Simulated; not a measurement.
# HfN(001) slab, 2 layers: phonon inputs changed

Aim: a phonon run on HfN(001) slab, 2 layers at the usual settings, then tests of other inputs against it.

Main program and level: unnamed code; DFT LDA, scalar-relativistic, plane waves, PAW; PAW set soft_1.

### Step 1. The structure

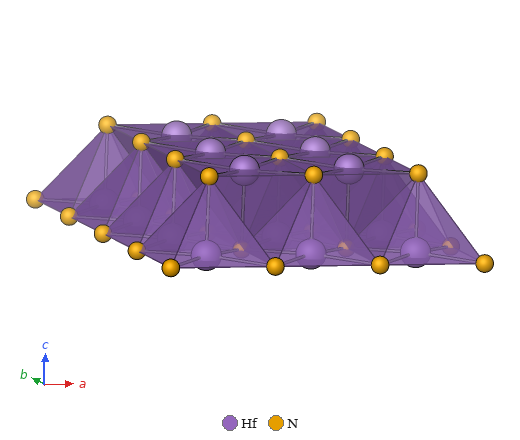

The cell as given, slightly off an axis (hafnium purple, nitrogen orange). 2×3×1 cells are drawn. Some periodic images of atoms are drawn too.

The cell holds 4 atoms: 2 Hf and 2 N. Its edges and angles: a = 3.076 Å, b = 3.076 Å, c = 28.320 Å, α = 90.0°, β = 90.0°, γ = 90.0°. It derives from HfN. Vacuum lies along c.

### Step 2. Linear response at the zone centre

The cell comes from relaxations at this level that are not shown. The zone centre comes first: it holds the modes that light can see, as far as symmetry allows. No field response is asked, since the mesh shows no gap.

input.yaml

```yaml
crystal:
  lattice:
    - [2.1751169691, 2.1751169691, 0.0]
    - [-2.1751169691, 2.1751169691, 0.0]
    - [0.0, 0.0, 28.320012]
  atoms:
    - { symbol: Hf, position: [0.0, 0.0, 0.2316292515] }
    - { symbol: Hf, position: [0.5, 0.5, 0.3072123281] }
    - { symbol: "N", position: [0.5, 0.5, 0.2283765845] }
    - { symbol: "N", position: [0.0, 0.0, 0.3104649951] }
  periodic: [true, true, false]
kpoints:
  mp_grid: { grid: [16, 16, 1] }
hamiltonian:
  xc: lda
  pseudopotentials: { kind: paw, paw: { folder: soft_1 }, xc_functional: pbe }
scf:
  occupations: { method: methfessel_paxton, width: 0.2 }
output:
  eigenvalues: true
phonons:
  method: dfpt
```

The run is started by

```bash
> dft run input.yaml --threads 4 --pin off --max-ram 16384MiB --backend cpu --events-out ev --progress --plain --runs-dir out
```

Numbers of over 12 decimals in the logs are rounded to 6 here.

The log of the run:

```text
Warning: crystal.symmetry: narrowed to the stabiliser of the run's FFT grids — unitary ops 16 → 8. A phonons.method: dfpt run fills in the rows of the dynamical matrix that it does not solve by its symmetry operations, which is exact only for operations that map its FFT grids onto themselves: filled in by any other, the frequencies could depend on the order in which like atoms are typed, or, by more than the grids' own error, on where the crystal sits among the grids' points. Excluded: 8 operations. The run can therefore solve more perturbations, solve them on more k-points, or both, and cost more. [rest of the remark cut]
Engine: dft, aarch64-unknown-linux-gnu
Pseudopotentials: kind: paw
Pseudopotential: Hf, paw, valence charge 26, recommended cutoff 420 eV (normal), soft_1/Hf.paw
Pseudopotential: N, paw, valence charge 5, recommended cutoff 420 eV (normal), soft_1/N.paw
Functional definition: SPW92
  exchange = slater_x
  correlation = pw_c
Crystal: 4 atoms, lattice volume = 267.972 Å³
Basis set: ecut = 420 eV, 5239 PW (Γ), exchange–correlation on 48×48×384 points (8 copies of the dense FFT grid, shifted against one another)
Bands: 38, of which v1, the nominal top of the filled ones, is band 31 counted from 1 (30 counted from 0)
Symmetry: 16 space group operations
k-points: 73 of 256 (irreducible under 2 space group operations, time reversal used)
Non-local potential: Hf, projectors of the file, l = 0: 3, l = 1: 2, l = 2: 2, l = 3: 3
Non-local potential: N, projectors of the file, l = 0: 2, l = 1: 2, l = 2: 1
PAW form: soft (Blöchl's): semilocal exchange-correlation on the pseudo side does not see the compensation charge
PAW frozen core: Hf, regenerated for the run's functional, and the local potential with it (the file was generated under x = pbe(κ = 0.804, μ = 0.219515), c = pbe(β = 0.066725))
PAW frozen core: N, regenerated for the run's functional, and the local potential with it (the file was generated under x = pbe(κ = 0.804, μ = 0.219515), c = pbe(β = 0.066725))
PAW one-centre angular grid: Hf, 590 points (default); XC on 64 Gauss nodes
PAW one-centre angular grid: N, 110 points (default); XC on 64 Gauss nodes
Initial density: superposition of atomic densities (neutral atoms: chi_scale 0, normalization atom)
Initial wavefunctions: pseudopotential atomic-orbital guess
Functional: x = slater, c = lda
SCF iter   1: F=—  HF=-31714.523113 eV  |F-HF|=—  |Δ(HF+E_count)|=         —  Δρ=6.92e-2  dr2=2.16e1  ethr=3.10e-3  ⟨swp⟩=10.1  Hψ=17769  notcnv=0
preconditioner: auto → LDOS  [metal: Δε(μ)=0.050 eV  Ē_g=17.668 eV  σ=0.200 eV  W_gap=0.20  n_scr=38 (ndim 8)  ℏωp=17.3 eV  f_vac=0.761  D(μ)=1.03/eV (n_scr^D=6)  β→1.0]
SCF iter   2: F=—  HF=-31717.188725 eV  |F-HF|=—  |Δ(HF+E_count)|=    2.67e0  S|Δr|=    0.00e0  Δρ=9.49e-2  dr2=6.67e1  ethr=3.10e-3  ⟨swp⟩=9.7  Hψ=9795  notcnv=0  defer=215  recentre
SCF iter   3: F=—  HF=-31708.901755 eV  |F-HF|=—  |Δ(HF+E_count)|=    8.29e0  S|Δr|=    0.00e0  Δρ=1.60e-2  dr2=2.35e0  ethr=3.10e-3  ⟨swp⟩=8.2  Hψ=12087  notcnv=0  defer=97
SCF iter   4: F=—  HF=-31708.419018 eV  |F-HF|=—  |Δ(HF+E_count)|=   4.83e-1  S|Δr|=    0.00e0  Δρ=4.24e-3  dr2=2.08e-1  ethr=3.10e-3  ⟨swp⟩=4.1  Hψ=4749  notcnv=0  defer=115
SCF iter   5: F=—  HF=-31708.372915 eV  |F-HF|=—  |Δ(HF+E_count)|=   4.61e-2  S|Δr|=    0.00e0  Δρ=1.27e-3  dr2=3.55e-2  ethr=3.35e-4  ⟨swp⟩=3.1  Hψ=5682  notcnv=0  defer=110
SCF iter   6: F=—  HF=-31708.358768 eV  |F-HF|=—  |Δ(HF+E_count)|=   1.41e-2  S|Δr|=    0.00e0  Δρ=8.80e-4  dr2=1.16e-2  ethr=5.72e-5  ⟨swp⟩=2.9  Hψ=4830  notcnv=0  defer=108
SCF iter   7: F=—  HF=-31708.356634 eV  |F-HF|=—  |Δ(HF+E_count)|=   2.13e-3  S|Δr|=    0.00e0  Δρ=3.43e-4  dr2=1.91e-3  ethr=1.86e-5  ⟨swp⟩=2.4  Hψ=3946  notcnv=0  defer=106
SCF iter   8: F=—  HF=-31708.356458 eV  |F-HF|=—  |Δ(HF+E_count)|=   1.76e-4  S|Δr|=    0.00e0  Δρ=1.58e-4  dr2=2.02e-4  ethr=3.08e-6  ⟨swp⟩=2.9  Hψ=5146  notcnv=0  defer=106
SCF iter   9: F=—  HF=-31708.356501 eV  |F-HF|=—  |Δ(HF+E_count)|=   4.28e-5  S|Δr|=    0.00e0  Δρ=2.11e-5  dr2=1.26e-6  ethr=3.26e-7  ⟨swp⟩=3.6  Hψ=6166  notcnv=0  defer=106
SCF iter  10: F=—  HF=-31708.356654 eV  |F-HF|=—  |Δ(HF+E_count)|=   1.53e-4  S|Δr|=    0.00e0  Δρ=1.57e-5  dr2=1.37e-6  ethr=2.03e-9  ⟨swp⟩=4.2  Hψ=8282  notcnv=0  defer=108
SCF iter  11: F=—  HF=-31708.356654 eV  |F-HF|=—  |Δ(HF+E_count)|=   2.12e-7  S|Δr|=    0.00e0  Δρ=4.50e-6  dr2=5.50e-8  ethr=2.03e-9  ⟨swp⟩=2.8  Hψ=5751  notcnv=0  defer=107
SCF iter  12: F=—  HF=-31708.356654 eV  |F-HF|=—  |Δ(HF+E_count)|=   2.49e-7  S|Δr|=    0.00e0  Δρ=7.17e-7  dr2=4.13e-9  ethr=8.87e-11  ⟨swp⟩=4.0  Hψ=7492  notcnv=0  defer=107
SCF iter  13: F=—  HF=-31708.356654 eV  |F-HF|=—  |Δ(HF+E_count)|=   1.57e-8  S|Δr|=    0.00e0  Δρ=1.97e-7  dr2=3.57e-10  ethr=6.66e-12  ⟨swp⟩=3.5  Hψ=5318  notcnv=0  defer=107
SCF iter  14: F=—  HF=-31708.356654 eV  |F-HF|=—  |Δ(HF+E_count)|=  3.31e-10  S|Δr|=    0.00e0  Δρ=3.59e-8  dr2=1.49e-11  ethr=1.00e-12  ⟨swp⟩=3.0  Hψ=4762  notcnv=0  defer=107
SCF iter  15: F=-31708.356654 eV  HF=-31708.356654 eV  |F-HF|=3.64e-12  |Δ(HF+E_count)|=  2.04e-10  S|Δr|=    0.00e0  Δρ=2.12e-8  dr2=1.19e-12  ethr=1.00e-12  ⟨swp⟩=27.4  Hψ=31961  notcnv=0
SCF 1 converged in 15 iterations: F = -31708.356654 eV  dr2 = 1.19e-12
  greatest PAW one-centre occupation: 0.998 electrons in one spin orbital (limit 2), on the Hf atom at site 1 (counted from 0), in its partial waves of l = 3
DFPT response loops at Γ: preconditioner auto → none (partly filled bands, converged f_vac=0.777); β = 0.50; Broyden in place of MSR1
SCF converged after 15 iterations
Stability not checked: this state was not tested for a lower state beside it, because cold or Methfessel-Paxton smearing, or corrected tetrahedra, fill the levels in a way that the test cannot read (fill_not_monotonic; see scf.lower_state_search)
Free energy (F): -31708.356654 eV
Harris-Foulkes:  -31708.356654 eV  (|F-HF|=3.64e-12)
Internal energy: -31708.356282 eV  (E = F + TS)
E sigma→0 (E₀):  -31708.356561 eV
Entropy (-TS):   -0.000372 eV (-0.093 meV/atom)
Fermi energy:    -3.303317 eV
--- Per-component energies (eV) ---
  E_band       = -1295.787722
  E_kinetic    = 1080.409345
  E_local      = -223302.791897  (includes V_loc(G=0)·N_el)
  E_nonlocal   = 222.567736
  E_hartree    = 110774.757659
  E_xc         = -648.372966
  E_vxc        = -662.508598  (∫ρ·V_xc dr)
  E_paw        = -15150.149840  (= ΣΔE_a)
  E_vpaw       = -182.981628  (= ΣTr[D̂ρ^β])
  E_aug_tail   = 0.001872  (compensation charges beyond the density's cutoff)
  E_ewald      = 95310.147545
  E_core_change = 5.074264  (= ΣΔE_core)
  E_smearing   = -0.000372  (= −TS)
  E_closure    = -0.000000  (closes the sum)
  Σ components = -31708.356654   (vs F -31708.356654, Δ=0.00e0)
--- Band table (eV; the first three rows and the last of 73) ---
  k-point 0: bands = [... 27 lower, -6.0291, -6.0291, -5.8511, -5.8511, -4.4698, -3.9058, -1.9383 (-1.9383°), -1.9383 (-1.9383°), ... 3 higher]
  k-point 1: bands = [... 27 lower, -6.2217, -6.2061, -6.0669, -5.6269, -4.1627, -3.8553, -2.1110, -1.9013 (-1.9013°), ... 3 higher]
  k-point 2: bands = [... 27 lower, -6.9406, -6.6579, -6.5922, -4.9973, -3.7145, -3.5451, -2.2518, -1.7873, ... 3 higher]
  k-point 72: bands = [... 27 lower, -7.1020, -7.0316, -7.0316, -5.2838, -5.2838, -0.3002, -0.3002, 0.4497, ... 3 higher]
  ° read free of the cell's end (the report's vacuum.weakly_bound_levels)
--- Phonons (Γ-DFPT): 8 representative perturbations + reference, on 73 of 256 k-points (Σ response iterations 38) ---
  ASR residual: 2.050e-5 → 0.000e0 eV/Å²; symmetrization residual: 1.450e-5 eV/Å²
  The last average, over the group as it would stand without the narrowing to the FFT grids, took up to 1.467e-6 eV/Å² of the zone centre's force constants
  ASR residual per site (eV/Å²): 1.43e-5 1.13e-5 7.85e-6 2.05e-5
  Γ frequencies (cm⁻¹): 0.00 0.00 0.00 112.41 112.41 155.70 335.03 442.26 547.85 547.85 566.17 566.17
  non-analytic LO–TO correction: not included (Born effective charges unavailable; polar crystals: no LO–TO splitting at Γ)
```

Elapsed: 2.8 min, on 4 threads of Arm Neoverse V2, shared host; peak memory 2.2 GiB.

Numbers from this step:

```yaml
gap_on_the_k_mesh: 0 eV
sum_rule_residual_before_enforcement: 2.05e-5 eV/Å²
point_group: 4/mmm
area_per_atom: 2.366 Å²
highest_optical_mode_at_the_zone_centre_no_lo_to_term: 566.2 cm⁻¹
lowest_optical_zone_centre_mode: 112.4 cm⁻¹
```

Patterns of degenerate modes are one choice out of their space. The modes at Γ (shares of kinetic energy by element, %):

| mode | frequency (cm⁻¹) | symmetry | Hf % | N % |
| --- | --- | --- | --- | --- |
| 1 | 0.0 | acoustic | 93 | 7 |
| 2 | 0.0 | acoustic | 93 | 7 |
| 3 | 0.0 | acoustic | 93 | 7 |
| 4 | 112.4 | Eg | 95 | 5 |
| 5 | 112.4 | Eg | 95 | 5 |
| 6 | 155.7 | A1g | 99 | 1 |
| 7 | 335.0 | A1g | 1 | 99 |
| 8 | 442.3 | A2u | 7 | 93 |
| 9 | 547.9 | Eg | 5 | 95 |
| 10 | 547.9 | Eg | 5 | 95 |
| 11 | 566.2 | Eu | 7 | 93 |
| 12 | 566.2 | Eu | 7 | 93 |

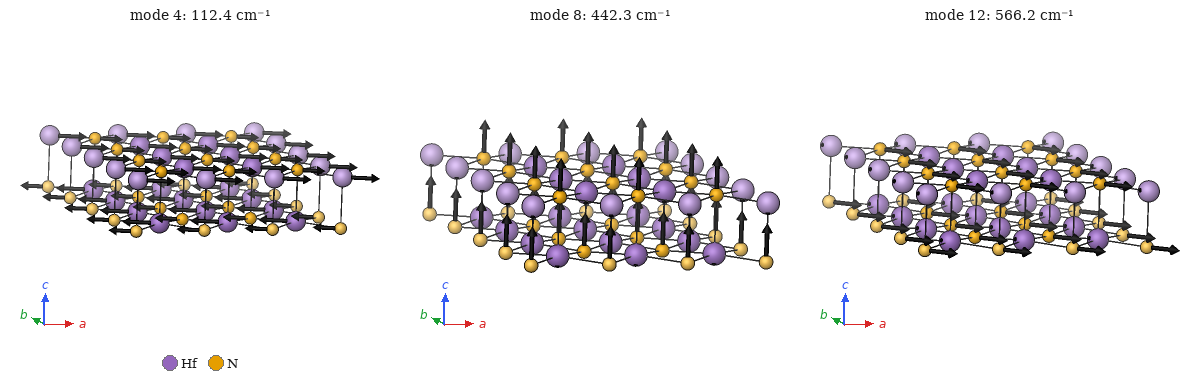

Displacement patterns of modes 4, 8 and 12 at Γ; arrows are exaggerated. 2×3×1 cells are drawn. Some periodic images of atoms are drawn too.

Before it was imposed, the acoustic sum rule was missed by 2.1e-5 eV/Å². Small misses are needed for a sound result but don't prove that mesh and cutoff are converged. The lowest optical mode is real, 112 cm⁻¹.

### Step 3. The dispersion

Stability and thermal properties need the whole zone. Linear response on a 4×4×1 q mesh gives force constants as far as a supercell of that size would.

input.yaml: that of step 2 with these lines changed.

```diff
@@ -22 +22,6 @@
   method: dfpt
+  qmesh: [4, 4, 1]
+  temperatures: { t_max: 1000, t_step: 50 }
+  qpath:
+    path: [[0.0, 0.0, 0.0], [0.0, 0.5, 0.0], [0.5, 0.5, 0.0], [0.0, 0.0, 0.0]]
+    npoints: 10
```

The log of the run:

```text
[...]
Crystal: 4 atoms, lattice volume = 267.972 Å³
Basis set: ecut = 420 eV, 5239 PW (Γ), exchange–correlation on 48×48×384 points (8 copies of the dense FFT grid, shifted against one another)
Bands: 38, of which v1, the nominal top of the filled ones, is band 31 counted from 1 (30 counted from 0)
Symmetry: 16 space group operations
k-points: 45 of 256 (irreducible under 8 space group operations)
[...]
SCF iter   1: F=—  HF=-31714.523245 eV  |F-HF|=—  |Δ(HF+E_count)|=         —  Δρ=6.92e-2  dr2=2.16e1  ethr=3.10e-3  ⟨swp⟩=10.1  Hψ=10954  notcnv=0
[...]
SCF iter  15: F=-31708.356654 eV  HF=-31708.356654 eV  |F-HF|=5.82e-11  |Δ(HF+E_count)|=  1.09e-10  S|Δr|=    0.00e0  Δρ=1.50e-8  dr2=1.22e-12  ethr=1.00e-12  ⟨swp⟩=27.1  Hψ=19279  notcnv=0
SCF 1 converged in 15 iterations: F = -31708.356654 eV  dr2 = 1.22e-12
[...]
phonons: the bands overlap, so this run is a metal and interpolates without the dipole-dipole term. If the crystal is really an insulator or semiconductor, its LO-TO splitting is missing
NSCF: frozen V_eff on 45 k-points
[...]
DFPT response loops at q = (0, 0, 0) (fractional): preconditioner auto → none (partly filled bands, converged f_vac=0.777); β = 0.50; Broyden in place of MSR1
[...]
SCF converged after 15 iterations
[...]
Free energy (F): -31708.356654 eV
[...]
Internal energy: -31708.356282 eV  (E = F + TS)
E sigma→0 (E₀):  -31708.356561 eV
Entropy (-TS):   -0.000372 eV (-0.093 meV/atom)
Fermi energy:    -3.303318 eV
[...]
--- Band table (eV; the first three rows and the last of 45) ---
  k-point 0: bands = [... 27 lower, -6.0291, -6.0291, -5.8511, -5.8511, -4.4698, -3.9058, -1.9383 (-1.9383°), -1.9383 (-1.9383°), ... 3 higher]
  k-point 1: bands = [... 27 lower, -6.2217, -6.2061, -6.0669, -5.6269, -4.1627, -3.8553, -2.1110, -1.9013 (-1.9013°), ... 3 higher]
  k-point 2: bands = [... 27 lower, -6.9406, -6.6579, -6.5922, -4.9973, -3.7145, -3.5451, -2.2518, -1.7873, ... 3 higher]
  k-point 44: bands = [... 27 lower, -7.1020, -7.0316, -7.0316, -5.2838, -5.2838, -0.3002, -0.3002, 0.4497, ... 3 higher]
  ° read free of the cell's end (the report's vacuum.weakly_bound_levels)
--- Phonons (Γ-DFPT): 8 representative perturbations + reference (Σ response iterations 36) ---
  ASR residual: 1.332e-5 → 0.000e0 eV/Å²; symmetrization residual: 2.251e-6 eV/Å²
[...]
ASR residual per site (eV/Å²): 5.93e-6 7.44e-6 1.33e-5 1.32e-5
[...]
--- Phonons (arbitrary-q DFPT): 6 irreducible q on the 4×4×1 mesh ---
  q = [0.0000, 0.0000, 0.0000] (star 1, of the zone-centre solve; hermiticity 2.79e-7, symmetrization 1.23e-12, taken by the last average 5.44e-8): -0.00 0.00 0.00 112.41 112.41 155.70 335.03 442.26 547.85 547.85 566.17 566.17
  q = [0.0000, 0.2500, 0.0000] (star 4, 8 solved perturbations in 1600 linear systems a pass and spin channel, the states on 256 of 256 k-point pairs; hermiticity 1.22e-7, symmetrization 4.14e-11, taken by the last average 2.41e-7): 53.82 102.30 132.36 133.05 142.17 166.33 344.61 401.82 549.84 579.29 583.17 584.25
[...]
q = [0.2500, 0.2500, 0.0000] (star 4, 12 solved perturbations on 136 of 256 k-point pairs; hermiticity 1.62e-7, symmetrization 3.23e-11, taken by the last average 5.01e-8): 80.38 128.68 129.59 138.31 145.79 155.98 339.73 390.88 540.58 541.13 560.22 616.92
[...]
sum rule: each row above includes the acoustic sum rule's correction from the zone centre's row sums; it moved no ω² by more than (0.51 cm⁻¹)²
  mesh force constants: q→R imaginary residual 1.89e-18; ASR residual 1.332e-5 → 0.000e0 eV/Å²; symmetrization residual 3.553e-15 eV/Å²
  interpolated dispersion: 31 rows × 12 modes
  density of states and harmonic sums: on the 20×20×1 q-mesh, interpolated from the force constants of a 4×4×1 supercell (no non-analytic term)
  largest difference from the sums on the solved wave vectors: F 3.52e-2 eV, S 4.56e-5 and C_V 1.03e-5 eV/K
  zero-point energy: 0.237501 eV/cell   skipped modes (ω ≤ 0): 8, of them read as no rigid motion or as one in doubt: 5 (6.000e-2 modes/cell left out, lowest -16.10 cm⁻¹)   left out of the sums: 5.63e-3 of the cell's modes: C_V's classical limit lies that fraction below 3 k_B per atom; for a crystal, a wire or a layer, F and S can be off by more, and a phonons.interpolated_qmesh denser along its periods is the remedy for the sampling
```

Wall time 30 min (4 threads); peak memory 4.9 GiB.

Numbers from this step:

| Item | Value |
| --- | --- |
| sum-rule residual before enforcement | 1.33e-5 eV/Å² |
| lowest frequency on the path | -16.10 cm⁻¹ |
| highest frequency on the path or at a solved wavevector | 631.6 cm⁻¹ |
| lowest mode on the q mesh (acoustic modes at Γ apart) | 53.82 cm⁻¹ |

Frequencies (cm⁻¹) solved at each irreducible wavevector; negative means imaginary. Frequencies by wavevector, by row:

| q in reciprocal lattice units | star | mode 1 | mode 2 | mode 3 | mode 4 | mode 10 | mode 11 | mode 12 |
| --- | --- | --- | --- | --- | --- | --- | --- | --- |
| 0 0 0 | 1 | 0 | 0 | 0 | 112.4 | 547.9 | 566.2 | 566.2 |
| 0 0.25 0 | 4 | 53.8 | 102.3 | 132.4 | 133.1 | 579.3 | 583.2 | 584.2 |
| 0 -0.5 0 | 2 | 76.9 | 76.9 | 127.4 | 127.4 | 586.4 | 630.7 | 630.7 |
| 0.25 0.25 0 | 4 | 80.4 | 128.7 | 129.6 | 138.3 | 541.1 | 560.2 | 616.9 |
| 0.25 -0.5 0 | 4 | 128.1 | 128.1 | 156.7 | 156.7 | 585.5 | 609.4 | 609.4 |
| -0.5 -0.5 0 | 1 | 139.7 | 139.7 | 176.6 | 176.6 | 566.4 | 569.2 | 569.2 |

Symmetry leaves 6 wavevectors to solve. The lowest mode among them, the acoustic zeros apart, lies at q = (0, 0.25, 0) and is real, 53.8 cm⁻¹. Between them the interpolated path dips to 16i cm⁻¹.

### Step 4. Test: three SCF iterations

The change under test: three SCF iterations. The ground state may not be reached. Against the base run the input also has no q mesh.

input.yaml: that of step 3 with these lines changed.

```diff
@@ -18,2 +18,3 @@
   occupations: { method: methfessel_paxton, width: 0.2 }
+  max_iter: 3
 output:
@@ -22,6 +23 @@
   method: dfpt
-  qmesh: [4, 4, 1]
-  temperatures: { t_max: 1000, t_step: 50 }
-  qpath:
-    path: [[0.0, 0.0, 0.0], [0.0, 0.5, 0.0], [0.5, 0.5, 0.0], [0.0, 0.0, 0.0]]
-    npoints: 10
```

The log of the run:

```text
Warning: crystal.symmetry: narrowed to the stabiliser of the run's FFT grids — unitary ops 16 → 8. A phonons.method: dfpt run fills in the rows of the dynamical matrix that it does not solve by its symmetry operations, which is exact only for operations that map its FFT grids onto themselves: filled in by any other, the frequencies could depend on the order in which like atoms are typed, or, by more than the grids' own error, on where the crystal sits among the grids' points. Excluded: 8 operations. The run can therefore solve more perturbations, solve them on more k-points, or both, and cost more. [rest of the remark cut]
Engine: dft, aarch64-unknown-linux-gnu
Pseudopotentials: kind: paw
Pseudopotential: Hf, paw, valence charge 26, recommended cutoff 420 eV (normal), soft_1/Hf.paw
Pseudopotential: N, paw, valence charge 5, recommended cutoff 420 eV (normal), soft_1/N.paw
Functional definition: SPW92
  exchange = slater_x
  correlation = pw_c
Crystal: 4 atoms, lattice volume = 267.972 Å³
Basis set: ecut = 420 eV, 5239 PW (Γ), exchange–correlation on 48×48×384 points (8 copies of the dense FFT grid, shifted against one another)
Bands: 38, of which v1, the nominal top of the filled ones, is band 31 counted from 1 (30 counted from 0)
Symmetry: 16 space group operations
k-points: 73 of 256 (irreducible under 2 space group operations, time reversal used)
Non-local potential: Hf, projectors of the file, l = 0: 3, l = 1: 2, l = 2: 2, l = 3: 3
Non-local potential: N, projectors of the file, l = 0: 2, l = 1: 2, l = 2: 1
PAW form: soft (Blöchl's): semilocal exchange-correlation on the pseudo side does not see the compensation charge
PAW frozen core: Hf, regenerated for the run's functional, and the local potential with it (the file was generated under x = pbe(κ = 0.804, μ = 0.219515), c = pbe(β = 0.066725))
PAW frozen core: N, regenerated for the run's functional, and the local potential with it (the file was generated under x = pbe(κ = 0.804, μ = 0.219515), c = pbe(β = 0.066725))
PAW one-centre angular grid: Hf, 590 points (default); XC on 64 Gauss nodes
PAW one-centre angular grid: N, 110 points (default); XC on 64 Gauss nodes
Initial density: superposition of atomic densities (neutral atoms: chi_scale 0, normalization atom)
Initial wavefunctions: pseudopotential atomic-orbital guess
Functional: x = slater, c = lda
SCF iter   1: F=—  HF=-31714.527979 eV  |F-HF|=—  |Δ(HF+E_count)|=         —  Δρ=6.93e-2  dr2=2.17e1  ethr=3.10e-3  ⟨swp⟩=12.3  Hψ=49559  notcnv=0
preconditioner: auto → LDOS  [metal: Δε(μ)=0.050 eV  Ē_g=17.668 eV  σ=0.200 eV  W_gap=0.20  n_scr=38 (ndim 8)  ℏωp=17.3 eV  f_vac=0.761  D(μ)=1.03/eV (n_scr^D=6)  β→1.0]
SCF iter   2: F=—  HF=-31717.224413 eV  |F-HF|=—  |Δ(HF+E_count)|=    2.70e0  S|Δr|=    0.00e0  Δρ=9.51e-2  dr2=6.70e1  ethr=3.10e-3  ⟨swp⟩=23.8  Hψ=51273  notcnv=0  recentre
SCF iter   3: F=—  HF=-31708.908302 eV  |F-HF|=—  |Δ(HF+E_count)|=    8.32e0  S|Δr|=    0.00e0  Δρ=1.62e-2  dr2=2.43e0  ethr=3.10e-3  ⟨swp⟩=22.4  Hψ=51914  notcnv=0
Error: did not converge after 3 iterations: dr2 = 2.43e0 (threshold 1.00e-11), under the density mixer `msr1`, which `scf.mixing.algorithm: auto` chose by the deck's other keys (type `scf.mixing.algorithm: msr1` to keep it); raise `scf.max_iter`, which need not help a stalled SCF, or adjust the mixing (`scf.mixing`) or, under a smearing, its width (`scf.occupations.width`, in either direction: another width is another result); this SCF holds its density and magnetisation to the symmetry operations that it keeps, and cannot end on a state that breaks one of them: if the state sought breaks one, re-run with `crystal.symmetry.detect: [rest of the remark cut]
```

It took 15 s on 4 threads; peak memory 0.84 GiB.

No converged result was reached; the numbers in the log don't describe the system.

The fault put into the input: too few SCF iterations.

[end of part 1 of 2]

[Logs are printed without paths, hosts, clocks, repeated set-up lines and the standing remarks that a program may print on its own settings, such as how far it seeks lower states.]

[Hosts, paths, dates, database ids (printed as entryN), source tags and the programs' standing remarks are cut or masked in the printed files.]
